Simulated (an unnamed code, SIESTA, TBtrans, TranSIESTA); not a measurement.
# Green-function transport: Al chain with an N atom on top of one atom

Aim: how much does the transmission of Al chain with an N atom on top of one atom hang on the level of theory, and what does each level cost? The current runs along the third cell vector; the first and last atoms are layers of the leads.

Program: SIESTA 5.4.2, TranSIESTA 5.4.2, TBtrans 5.4.2 and the unnamed code. Level of theory: PBE, numerical atomic orbitals (DZP), PseudoDojo norm-conserving files converted to PSML; other levels are named step by step, in the first sound run; inputs show where later runs differ. Results are calculated unless marked as measured.

### Step 1. The starting structure

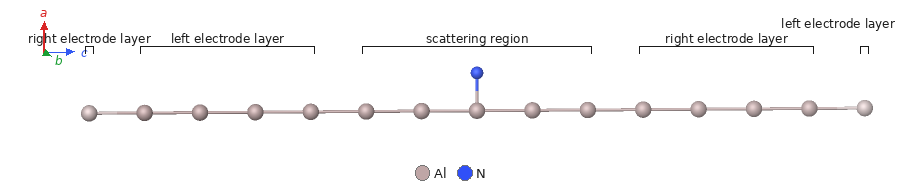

The starting structure, seen from the side, with the c axis across the page (aluminium light grey, nitrogen blue). Some periodic images of atoms are drawn too.

The cell holds 14 atoms: 13 Al and 1 N. Its edges and angles: a = 9.000 Å, b = 9.000 Å, c = 31.200 Å, α = 90.0°, β = 90.0°, γ = 90.0°. Regions: left electrode layer, 4 atoms (4 Al); scattering region, 6 atoms (5 Al and 1 N); right electrode layer, 4 atoms (4 Al). Vacuum lies along a and b. The structure's axis is c.

As a file:

```cif
data_structure
_symmetry_space_group_name_H-M 'P 1'
_symmetry_Int_Tables_number 1
_cell_length_a 9.0000
_cell_length_b 9.0000
_cell_length_c 31.2000
_cell_angle_alpha 90.000
_cell_angle_beta 90.000
_cell_angle_gamma 90.000
_cell_volume 2527.20
loop_
_atom_site_label
_atom_site_type_symbol
_atom_site_fract_x
_atom_site_fract_y
_atom_site_fract_z
_atom_site_occupancy
Al1 Al 0.50000 0.50000 0.03846 1
Al2 Al 0.50000 0.50000 0.11538 1
Al3 Al 0.50000 0.50000 0.19231 1
Al4 Al 0.50000 0.50000 0.26923 1
Al5 Al 0.50000 0.50000 0.34615 1
Al6 Al 0.50000 0.50000 0.42308 1
Al7 Al 0.50000 0.50000 0.50000 1
N8 N 0.68126 0.50000 0.50000 1
Al9 Al 0.50000 0.50000 0.57692 1
Al10 Al 0.50000 0.50000 0.65385 1
Al11 Al 0.50000 0.50000 0.73077 1
Al12 Al 0.50000 0.50000 0.80769 1
Al13 Al 0.50000 0.50000 0.88462 1
Al14 Al 0.50000 0.50000 0.96154 1
```

### Step 2. Bulk run of the lead

The half-infinite leads enter through self-energies, which come from the Hamiltonian of one bulk principal layer. This run also gives the lead's Fermi level, to which the junction is matched.

File ELEC.fdf:

```
SystemLabel ELEC
NumberOfAtoms 4
NumberOfSpecies 2
%block ChemicalSpeciesLabel
  1 13 Al
  2 7 N
%endblock ChemicalSpeciesLabel
LatticeConstant 1.0 Ang
%block LatticeVectors
  9.000000 0.000000 0.000000
  0.000000 9.000000 0.000000
  0.000000 0.000000 9.600000
%endblock LatticeVectors
AtomicCoordinatesFormat Ang
%block AtomicCoordinatesAndAtomicSpecies
  4.500000 4.500000 1.200000 1
  4.500000 4.500000 3.600000 1
  4.500000 4.500000 6.000000 1
  4.500000 4.500000 8.400000 1
%endblock AtomicCoordinatesAndAtomicSpecies
XC.Functional GGA
XC.Authors PBE
PAO.BasisSize DZP
PAO.EnergyShift 0.01 Ry
PAO.SplitNorm 0.15
Mesh.Cutoff 300 Ry
ElectronicTemperature 300 K
Spin non-polarized
MaxSCFIterations 200
SCF.MustConverge true
SCF.DM.Tolerance 0.0001
SCF.H.Tolerance 0.001 eV
SCF.Mixer.Method Pulay
SCF.Mixer.Weight 0.1
SCF.Mixer.History 10
WriteMullikenPop 1
%block kgrid.MonkhorstPack
  1 0 0 0.0
  0 1 0 0.0
  0 0 32 0.0
%endblock kgrid.MonkhorstPack
Diag.ParallelOverK true
TS.HS.Save true
TS.DE.Save true
```

Launch:

```bash
OMP_NUM_THREADS=1 mpirun -n 2 siesta ELEC.fdf > dzp.lead.out
```

The log of the run:

```text
[set-up: chosen lines alone; mixer, timer, moment and ruler lines and repeats of a warning are left out throughout]
                           *  WELCOME TO SIESTA  *
reinit: Reading from file ELEC.fdf
reinit: System Label: ELEC
%block PAO.Basis                 # Define Basis set
# WARNING: This information might be incomplete!
Al                    2                    # Species label, number of l-shells
 n=3   0   2                         # n, l, Nzeta
   6.130      4.449
   1.000      1.000
 n=3   1   2 P   1                   # n, l, Nzeta, Polarization, NzetaPol
   7.969      5.883
   1.000      1.000
N                     2                    # Species label, number of l-shells
 n=2   0   2                         # n, l, Nzeta
   3.944      2.617
   1.000      1.000
 n=2   1   2 P   1                   # n, l, Nzeta, Polarization, NzetaPol
   4.781      3.167
   1.000      1.000
%endblock PAO.Basis
siesta: System type = chain
initatomlists: Number of atoms, orbitals, and projectors:      4    52    72
redata: Spin configuration                          = none
redata: Mesh Cutoff                                 =   300.0000 Ry
redata: Max. number of SCF Iter                     =      200
Total number of electrons:    12.000000
siesta: k-grid: Number of k-points = 17
Attempting to read DM from file... Failed...
InitMesh: MESH = 96 x 96 x 108 = 995328
InitMesh: Mesh cutoff (required, used) =   300.000   314.456 Ry
[...]
iscf     Eharris(eV)        E_KS(eV)     FreeEng(eV)     dDmax    Ef(eV) dHmax(eV)
   scf:    1     -243.498227     -243.576403     -243.588182  1.621173 -3.955041  0.448388
   scf:    2     -243.589379     -243.582953     -243.594729  0.003468 -3.941407  0.379863
   scf:    3     -243.617457     -243.601992     -243.613750  0.018728 -3.873687  0.027453
   scf:    4     -243.603156     -243.602618     -243.614375  0.003352 -3.914920  0.012428
   scf:    5     -243.602630     -243.602625     -243.614381  0.000445 -3.909402  0.000601
   scf:    6     -243.602625     -243.602625     -243.614381  0.000073 -3.908970  0.000008
SCF Convergence by DM+H criterion
max |DM_out - DM_in|         :     0.0000731414
max |H_out - H_in|      (eV) :     0.0000080384
SCF cycle converged after 6 iterations
[...]
siesta: E_KS(eV) =             -243.6026
[...]
Max    0.000000    constrained
[...]
siesta: Final energy (eV):
siesta:  Band Struct. =     -83.016327
siesta:       Kinetic =      80.159690
siesta:       Hartree =     146.834495
siesta:         Edftu =       0.000000
siesta:       Eso     =       0.000000
siesta:    Ext. field =       0.000000
siesta:         Exch. =     -94.309491
siesta:         Corr. =     -12.660214
siesta:     Bulk bias =       0.000000
siesta:   Exch.-corr. =    -106.969705
siesta:  Ion-electron =    -353.886549
siesta:       Ion-ion =      -9.740555
siesta:       Ekinion =       0.000000
siesta: D3 dispersion =       0.000000
siesta:         Total =    -243.602625
siesta:         Fermi =      -3.908970
[...]
WARNING: BASIS_ENTHALPY and BASIS_HARRIS_ENTHALPY files are deprecated. They will be removed in future releases.
[...]
Mulliken Atomic Populations:
Atom #   charge [q] valence [e]  Species
     1     0.000000    3.000000  Al
     2     0.000000    3.000000  Al
     3    -0.000000    3.000000  Al
     4    -0.000000    3.000000  Al
--------------------
 Total    -0.000000
[...]
Job completed
Job completed
```

The job ended after 7.3 s (2 MPI ranks of Arm Neoverse V1, shared host; peak memory 0.51 GiB).

This step gave:

```yaml
free_energy: -243.6144 eV
fermi_energy: -3.909 eV
orbitals: 52
largest_coupling_past_the_next_principal_layer: 0 eV
```

SIESTA lists orbital radii in bohr. The longest on the lead's atoms, 7.97 bohr, is 4.22 Å, so two such orbitals overlap up to 8.43 Å; the nearest atoms of layers two apart are 12.00 Å apart. The projectors of the pseudopotentials let the Hamiltonian reach a little farther than the overlap.

A principal layer may touch only the next one. The stored Hamiltonian has no element past the next layer.

### Step 3. Self-consistent junction, 0 V, case PBE, DZP

This step: PBE, numerical atomic orbitals (DZP), PseudoDojo norm-conserving files converted to PSML; open system by non-equilibrium Green functions (TranSIESTA 5.4.2).

Now the junction itself. A periodic cycle gives a start, then the density is found from Green functions with open boundaries, summed on a complex contour that starts below the deepest valence shell.

File DEV.fdf:

```
SystemLabel DEV
NumberOfAtoms 14
NumberOfSpecies 2
%block ChemicalSpeciesLabel
  1 13 Al
  2 7 N
%endblock ChemicalSpeciesLabel
LatticeConstant 1.0 Ang
%block LatticeVectors
  9.000000 0.000000 0.000000
  0.000000 9.000000 0.000000
  0.000000 0.000000 31.200000
%endblock LatticeVectors
AtomicCoordinatesFormat Ang
%block AtomicCoordinatesAndAtomicSpecies
  4.500000 4.500000 1.200000 1
  4.500000 4.500000 3.600000 1
  4.500000 4.500000 6.000000 1
  4.500000 4.500000 8.400000 1
  4.500000 4.500000 10.800000 1
  4.500000 4.500000 13.200000 1
  4.500000 4.500000 15.600000 1
  6.131300 4.500000 15.600000 2
  4.500000 4.500000 18.000000 1
  4.500000 4.500000 20.400000 1
  4.500000 4.500000 22.800000 1
  4.500000 4.500000 25.200000 1
  4.500000 4.500000 27.600000 1
  4.500000 4.500000 30.000000 1
%endblock AtomicCoordinatesAndAtomicSpecies
XC.Functional GGA
XC.Authors PBE
PAO.BasisSize DZP
PAO.EnergyShift 0.01 Ry
PAO.SplitNorm 0.15
Mesh.Cutoff 300 Ry
ElectronicTemperature 300 K
Spin non-polarized
MaxSCFIterations 200
SCF.MustConverge true
SCF.DM.Tolerance 0.002
SCF.H.Tolerance 0.03 eV
TS.SCF.DM.Tolerance 0.0001
TS.SCF.H.Tolerance 2.205e-04 Ry
SCF.Mixer.Method Pulay
SCF.Mixer.Weight 0.1
SCF.Mixer.History 10
WriteMullikenPop 1
%block kgrid.MonkhorstPack
  1 0 0 0.0
  0 1 0 0.0
  0 0 5 0.0
%endblock kgrid.MonkhorstPack
%block TS.Elecs
  Left
  Right
%endblock TS.Elecs
%block TS.Elec.Left
  HS ELEC.TSHS
  DM-init bulk
  chemical-potential Left
  semi-inf-direction -A3
  electrode-position 1
  bulk true
  Eta 0.0001 eV
  Out-of-core true
  tbt.Out-of-core false
%endblock TS.Elec.Left
%block TS.Elec.Right
  HS ELEC.TSHS
  DM-init bulk
  chemical-potential Right
  semi-inf-direction +A3
  electrode-position end -1
  bulk true
  Eta 0.0001 eV
  Out-of-core true
  tbt.Out-of-core false
%endblock TS.Elec.Right
%block TS.ChemPots
  Left
  Right
%endblock TS.ChemPots
%block TS.ChemPot.Left
  mu V/2
  contour.eq
    begin
      C-Left
      T-Left
    end
%endblock TS.ChemPot.Left
%block TS.Contour.C-Left
  part circle
  from -40.0 eV + V/2 to -10 kT + V/2
  points 25
  method g-legendre
%endblock TS.Contour.C-Left
%block TS.Contour.T-Left
  part tail
  from prev to inf
  points 10
  method g-fermi
%endblock TS.Contour.T-Left
%block TS.ChemPot.Right
  mu -V/2
  contour.eq
    begin
      C-Right
      T-Right
    end
%endblock TS.ChemPot.Right
%block TS.Contour.C-Right
  part circle
  from -40.0 eV - V/2 to -10 kT - V/2
  points 25
  method g-legendre
%endblock TS.Contour.C-Right
%block TS.Contour.T-Right
  part tail
  from prev to inf
  points 10
  method g-fermi
%endblock TS.Contour.T-Right
TS.Elecs.Neglect.Principal true
TS.Contours.Eq.Pole 2.5 eV
%block TS.Contours.nEq
  neq
%endblock TS.Contours.nEq
%block TS.Contour.nEq.neq
  part line
  from -|V|/2 - 5 kT to |V|/2 + 5 kT
  delta 0.02 eV
  method mid-rule
%endblock TS.Contour.nEq.neq
SaveElectrostaticPotential true
DM.UseSaveDM true
SolutionMethod transiesta
TS.Voltage 0 eV
TS.SCF.dQ.Converge false
TS.Contours.nEq.Eta 0.005 eV
```

Launch:

```bash
OMP_NUM_THREADS=1 mpirun -n 2 siesta DEV.fdf > dzp.scf0.out
```

The log of the run:

```text
[set-up: chosen lines alone; mixer, timer, moment and ruler lines and repeats of a warning are left out throughout]
                           *  WELCOME TO SIESTA  *
reinit: Reading from file DEV.fdf
reinit: System Label: DEV
# WARNING: This information might be incomplete!
siesta: System type = chain
initatomlists: Number of atoms, orbitals, and projectors:     14   182   242
redata: Spin configuration                          = none
redata: Mesh Cutoff                                 =   300.0000 Ry
redata: Max. number of SCF Iter                     =      200
Total number of electrons:    44.000000
siesta: k-grid: Number of k-points = 3
ts: Voltage                                         =    0.0000 Volts
ts: Electronic temperature                          =  300.000000 K
ts: Solution method                                 =    BTD
ts:           >> Electrodes <<
ts: >> Left
ts:   Semi-infinite direction for electrode         = negative wrt. E3
ts:   Chemical shift                                =    0.000000 eV
ts:   Electronic temperature                        =  300.000000 K
ts:   Bulk H, S in electrode region                 =    T
ts: >> Right
ts:   Semi-infinite direction for electrode         = positive wrt. E3
ts:   Chemical shift                                =    0.000000 eV
ts:   Electronic temperature                        =  300.000000 K
ts:   Bulk H, S in electrode region                 =    T
ts:            >> Residual contour <<
ts:    Number of poles                              =   16
ts:          >> Equilibrium contour <<
 Left principal cell is perfect!
 Right principal cell is perfect!
Attempting to read DM, EDM from TSDE file... Failed...
Attempting to read DM from file... Failed...
transiesta: Initialization run using siesta
InitMesh: MESH = 96 x 96 x 360 = 3317760
InitMesh: Mesh cutoff (required, used) =   300.000   314.456 Ry
[...]
iscf     Eharris(eV)        E_KS(eV)     FreeEng(eV)     dDmax    Ef(eV) dHmax(eV)
   scf:    1    -1011.721164    -1051.993717    -1052.057086  1.671776 -4.010486 33.424055
   scf:    2    -1049.854132    -1059.370437    -1059.434390  0.261385 -3.757127 12.834276
   scf:    3    -1034.918922    -1061.520692    -1061.577266  0.155827 -4.097766 20.837009
   scf:    4    -1035.735017    -1062.717909    -1062.755198  0.559613 -3.874735 21.691156
   scf:    5     -935.710132    -1011.063254    -1011.103663  1.237651 -3.715663 58.456186
   scf:    6    -1008.563603    -1009.834811    -1009.873744  0.021643 -3.729268 59.057758
   scf:    7    -1084.866432    -1069.180272    -1069.226521  1.356280 -3.942970  9.099885
   scf:    8    -1070.059069    -1070.673941    -1070.722727  0.146280 -3.976198  2.142597
   scf:    9    -1069.421012    -1070.351814    -1070.402129  0.033692 -3.951096  2.143534
   scf:   10    -1065.366544    -1069.212806    -1069.264486  0.124188 -4.001193  9.520618
   scf:   11    -1070.303983    -1070.710766    -1070.759440  0.138244 -3.954235  1.246731
   scf:   12    -1069.847611    -1070.482536    -1070.532875  0.068877 -3.983638  4.047916
   scf:   13    -1070.679749    -1070.590563    -1070.640156  0.020443 -3.989992  3.306911
   scf:   14    -1070.797941    -1070.709570    -1070.758455  0.024022 -3.995284  1.973579
   scf:   15    -1070.763538    -1070.738461    -1070.787230  0.005950 -3.997866  1.521048
   scf:   16    -1070.772016    -1070.756688    -1070.805390  0.004374 -3.999300  1.136674
   scf:   17    -1070.773869    -1070.778389    -1070.826659  0.017632 -4.003930  0.163180
   scf:   18    -1070.778502    -1070.778713    -1070.827041  0.002341 -4.006480  0.025985
   scf:   19    -1070.778560    -1070.778719    -1070.827121  0.001773 -4.006011  0.016134
SCF Convergence by DM+H criterion
max |DM_out - DM_in|         :     0.0017725827
max |H_out - H_in|      (eV) :     0.0161338518
SCF cycle converged after 19 iterations
[...]
*  WELCOME TO TRANSIESTA  *
[...]
transiesta: Initializing bulk DM in electrodes.
[...]
transiesta: Charge distribution, target =     44.00000
Total charge                  [Q]  :     43.98957
Device                        [D]  :     18.70843
Left                          [E1] :    10.71241
Left                 / device [C1] :     1.28435
Right                         [E2] :    10.71241
Right                / device [C2] :     1.28439
Other                         [O]  :      1.28759
Excess charge                [dQ]  : -1.04290E-02
ts-q:         D        E1        C1        E2        C2         dQ
ts-q:    18.616    10.712     1.259    10.712     1.258 -0.155E+00
[...]
iscf     Eharris(eV)        E_KS(eV)     FreeEng(eV)     dDmax    Ef(eV) dHmax(eV)
ts-scf:    1    -1313.407645    -1315.007547    -1315.007547  0.053071 -4.006011  0.820488
ts-q:    19.063    10.712     1.338    10.712     1.342  0.455E+00
ts-scf:    2    -1321.219182    -1318.587553    -1318.587553  0.064061 -4.006011  2.339690
ts-q:    18.702    10.712     1.300    10.712     1.301  0.163E-01
ts-scf:    3    -1314.178281    -1316.487869    -1316.487869  0.030604 -4.006011  0.363830
ts-q:    18.688    10.712     1.296    10.712     1.295 -0.848E-02
ts-scf:    4    -1316.114627    -1316.304283    -1316.304283  0.009601 -4.006011  0.114558
ts-q:    18.690    10.712     1.295    10.712     1.299 -0.233E-02
ts-scf:    5    -1316.426564    -1316.365952    -1316.365952  0.004224 -4.006011  0.125526
ts-q:    18.693    10.712     1.299    10.712     1.298  0.231E-02
ts-scf:    6    -1316.445676    -1316.406120    -1316.406120  0.002718 -4.006011  0.042425
ts-q:    18.697    10.712     1.301    10.712     1.301  0.114E-01
ts-scf:    7    -1316.567237    -1316.486782    -1316.486782  0.003267 -4.006011  0.020392
ts-q:    18.694    10.712     1.302    10.712     1.302  0.101E-01
ts-scf:    8    -1316.495973    -1316.491396    -1316.491396  0.001550 -4.006011  0.007174
ts-q:    18.696    10.712     1.302    10.712     1.302  0.120E-01
ts-scf:    9    -1316.527232    -1316.509339    -1316.509339  0.001039 -4.006011  0.015923
ts-q:    18.694    10.712     1.301    10.712     1.301  0.842E-02
ts-scf:   10    -1316.444275    -1316.476823    -1316.476823  0.000929 -4.006011  0.004659
ts-q:    18.696    10.712     1.302    10.712     1.302  0.115E-01
ts-scf:   11    -1316.534344    -1316.505613    -1316.505613  0.000818 -4.006011  0.014706
ts-q:    18.695    10.712     1.301    10.712     1.301  0.934E-02
ts-scf:   12    -1316.463377    -1316.484502    -1316.484502  0.000633 -4.006011  0.000883
ts-q:    18.695    10.712     1.301    10.712     1.301  0.925E-02
ts-scf:   13    -1316.483410    -1316.483956    -1316.483956  0.000014 -4.006011  0.000092
SCF Convergence by DM+H criterion
max |DM_out - DM_in|         :     0.0000140510
max |H_out - H_in|      (eV) :     0.0000915472
     Q(TS) - Q(dev)          :     0.0092514317
SCF cycle converged after 13 iterations
[...]
siesta: E_KS(eV) =            -1070.6773
[...]
Max    5.565872    constrained
[...]
Max    5.565872    constrained
[...]
transiesta: Charge distribution, target =     44.00000
Total charge                  [Q]  :     44.00925
Device                        [D]  :     18.69455
Left                          [E1] :    10.71241
Left                 / device [C1] :     1.30115
Right                         [E2] :    10.71241
Right                / device [C2] :     1.30115
Other                         [O]  :      1.28759
Excess charge                [dQ]  :  9.25143E-03
[...]
siesta: Final energy (eV):
siesta:  Band Struct. =    -320.808773
siesta:       Kinetic =     447.652011
siesta:       Hartree =     799.326775
siesta:         Edftu =       0.000000
siesta:       Eso     =       0.000000
siesta:    Ext. field =       0.000000
siesta:         Exch. =    -383.282355
siesta:         Corr. =     -46.859800
siesta:     Bulk bias =       0.000000
siesta:   Exch.-corr. =    -430.142155
siesta:  Ion-electron =   -1941.444455
siesta:       Ion-ion =      53.930515
siesta:       Ekinion =       0.000000
siesta: D3 dispersion =       0.000000
siesta:         Total =   -1070.677309
ts:         E-dN  =       0.000000
ts:     Band Stru =    -164.398271
ts:       Kinetic =     292.866158
ts:      Ion-elec =   -2032.465248
ts:         Total =   -1316.483956
siesta:         Fermi =      -4.006011
siesta: Atomic forces (eV/Ang):
siesta:      1    0.000003   -0.000000   -0.001461
siesta:      2   -0.000086   -0.000000   -0.003255
siesta:      3    0.000737   -0.000000    0.019726
siesta:      4   -0.095027    0.000000   -0.103972
siesta:      5    0.350212    0.000000   -0.527366
siesta:      6   -0.005302    0.000000    0.625938
siesta:      7   -5.565872    0.000000    0.000004
siesta:      8    5.067659    0.000000    0.000002
siesta:      9   -0.005303   -0.000000   -0.625931
siesta:     10    0.350213   -0.000000    0.527373
siesta:     11   -0.095028   -0.000000    0.103975
siesta:     12    0.000737   -0.000000   -0.019735
siesta:     13   -0.000086   -0.000000    0.003247
siesta:     14    0.000003    0.000000    0.001455
siesta: ----------------------------------------
siesta:    Tot    0.002861    0.000000    0.000000
[...]
WARNING: BASIS_ENTHALPY and BASIS_HARRIS_ENTHALPY files are deprecated. They will be removed in future releases.
[...]
Mulliken Atomic Populations:
Atom #   charge [q] valence [e]  Species
     1     0.000000    3.000000  Al
     2     0.000001    2.999999  Al
     3    -0.000073    3.000073  Al
     4    -0.006705    3.006705  Al
     5     0.024835    2.975165  Al
     6     0.204635    2.795365  Al
     7    -0.296930    3.296930  Al
     8    -0.157708    5.157708  N
     9     0.204636    2.795364  Al
    10     0.024836    2.975164  Al
    11    -0.006704    3.006704  Al
    12    -0.000073    3.000073  Al
    13     0.000001    2.999999  Al
    14    -0.000000    3.000000  Al
--------------------
 Total    -0.009251
[...]
dhscf: Vacuum level (max, mean) =    1.066232   -0.001451 eV
[...]
Job completed
Job completed
```

It took 77 s on 2 MPI ranks; peak memory 0.94 GiB.

This step gave:

```yaml
orbitals: 182
excess_charge_of_the_open_region: 0.00925 e
```

The open region is not held to a fixed charge; it ends 0.0092 electron over neutrality, which is small. The largest force on an atom between the electrode layers and over 3 Å from them is 5.6 eV/Å, so this geometry lies far from its minimum at this level.

(Continued in part 2 of 4.)

[Logs are printed without paths, hosts, clocks, repeated set-up lines and the standing remarks that a program may print on its own settings, such as how far it seeks lower states.]

[Hosts, paths, dates, database ids (printed as entryN), source tags and the programs' standing remarks are cut or masked in the printed files.]

[The hand estimate by Mott's formula is printed only where it lies within 25 % of the full integral.]
